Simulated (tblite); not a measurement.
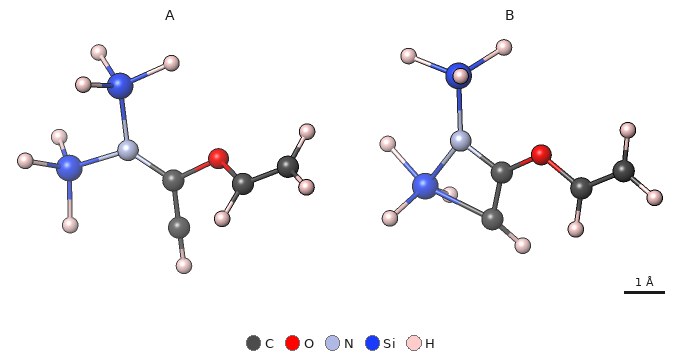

Two geometries of C4H10NOSi2 (multiplicity 2), drawn at one scale. One is the start of a relaxation, the other its converged end. Style: ball-and-stick. Shown at a tilt.

Theory: GFN2-xTB geometry optimisation, gas phase (tblite). 

> Which one is relaxed?

Structure B is the relaxed one. The atom that moves furthest after the best rigid fit is an H atom (1.96 Å). Largest moves by element: H 1.96 Å, C 0.72 Å, O 0.66 Å, Si 0.64 Å, N 0.39 Å. Near-neighbour distances that change, for instance: C–Si 3.183 → 2.014 Å, Si–Si 2.722 → 3.356 Å, C–Si 2.791 → 2.379 Å, N–Si 1.699 → 1.841 Å. New bonds form: C–Si (3.18 → 2.01 Å). Among the angles between lasting bonds that change: C–C–H 179.1° → 124.5°, Si–N–Si 105.6° → 140.0°, C–N–Si 128.9° → 95.9°. Among other motions, torsion angles change about N–Si by about 55°, C–O by about 50°. The energy falls by 23.9 kcal/mol in 199 geometry steps. The run took 3.3 s on 1 thread of Intel(R) Xeon(R) Processor @ 2.70GHz, on a shared host.
